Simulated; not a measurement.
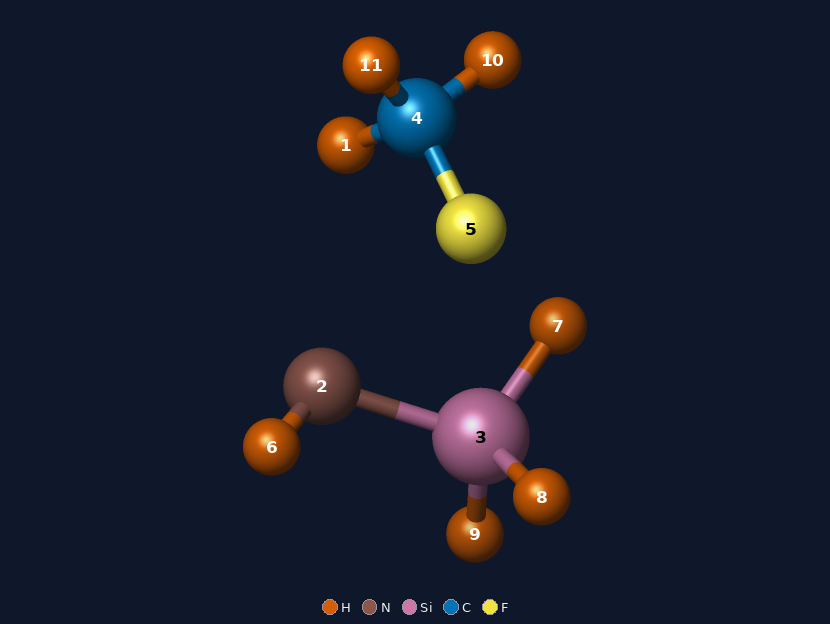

The atoms are numbered. State: neutral, doublet. Computed geometry: PBE0-D4/def2-TZVP optimisation.

Give the bond lengths.

```json
{"bond": "H1–C4", "length (Å)": "1.091"}
{"bond": "N2–Si3", "length (Å)": "1.753"}
{"bond": "N2–H6", "length (Å)": "1.022"}
{"bond": "Si3–H7", "length (Å)": "1.482"}
{"bond": "Si3–H8", "length (Å)": "1.487"}
{"bond": "Si3–H9", "length (Å)": "1.494"}
{"bond": "C4–F5", "length (Å)": "1.384"}
{"bond": "C4–H10", "length (Å)": "1.092"}
{"bond": "C4–H11", "length (Å)": "1.092"}
```

Timing: the PBE0-D4/def2-TZVP run behind this (11 atoms in its input) took 37 s (wall time) on 8 threads of Arm Neoverse V2. The host was shared, and the program was a development build.
